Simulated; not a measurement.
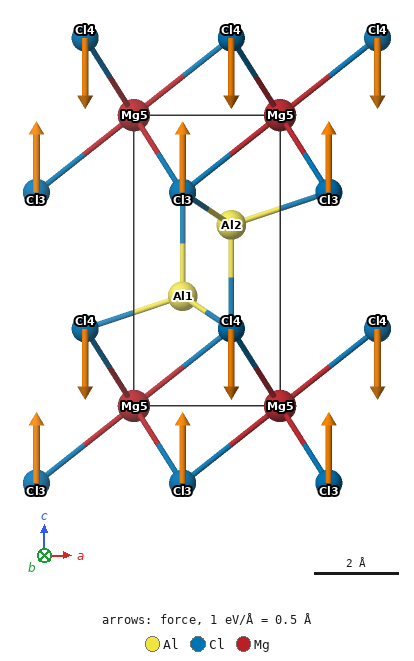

Starting geometry of solid MgAl$_{2}$Cl$_{2}$ (a generated structure, set up in P-3m1) with the computed forces as orange arrows. Style: ball-and-stick. Shown: the cell of the calculation, along the b axis.

Level of theory: DFT, PAW plane waves, PBE. (plane-wave cutoff 420 eV; k-point mesh 5 × 5 × 3; occupations fermi dirac; smearing width 0.0429 eV; no spin polarisation; cell and atoms relaxed; at most 40 steps)

> Is this structure relaxed? If not, where do the atoms go?

It isn't relaxed: the largest force vector, on Cl atoms, is 3.39 eV/Å. The final displacements follow the starting forces only in part (cosine between the two patterns 0.61). The largest moves relative to the cell, 2.48 Å, are those of Al1 and Al2. Al1 goes along +c. By element the largest moves are Al 2.48 Å, Cl 2.03 Å. Mg stays in place. Cell: a = b 4.021 → 3.547 Å (−11.8 %), c 6.926 → 12.982 Å (+87.4 %). Volume +45.9 %. Among the contacts that change: Al1–Cl4 2.447 → 6.299 Å, Al1–Cl3 2.475 → 4.187 Å, Cl3–Mg5 2.961 → 2.491 Å, Al1–Al2 2.877 → 2.706 Å. Near contacts open: Al1–Cl3 (2.47 → 4.19 Å), Al1–Cl4 (2.45 → 6.30 Å), Al2–Cl3 (2.45 → 6.30 Å), Al2–Cl4 (2.47 → 4.19 Å). Among the angles between lasting bonds that change: Mg5–Cl3–Mg5 85.5° → 90.8°, Cl3–Mg5–Cl3 85.5° → 90.8°, Cl3–Mg5–Cl4 94.5° → 89.2°. The space group stays P-3m1 (No. 164). Over 32 accepted moves (40 points after the start) the energy falls by 1377 meV per atom. Largest force component: 3.4 eV/Å at the start, 0.0063 eV/Å at the end. The pressure goes from 18.44 to 0.02 GPa. The line search rejected the trial steps at points 8, 22, 26, 28 of the run, counted from 0. At 4 points the geometry stayed and the basis and grid were re-selected for the new cell (energy shift of 12.3 meV per atom at most each time). The run took roughly 90 core-seconds on a shared host.
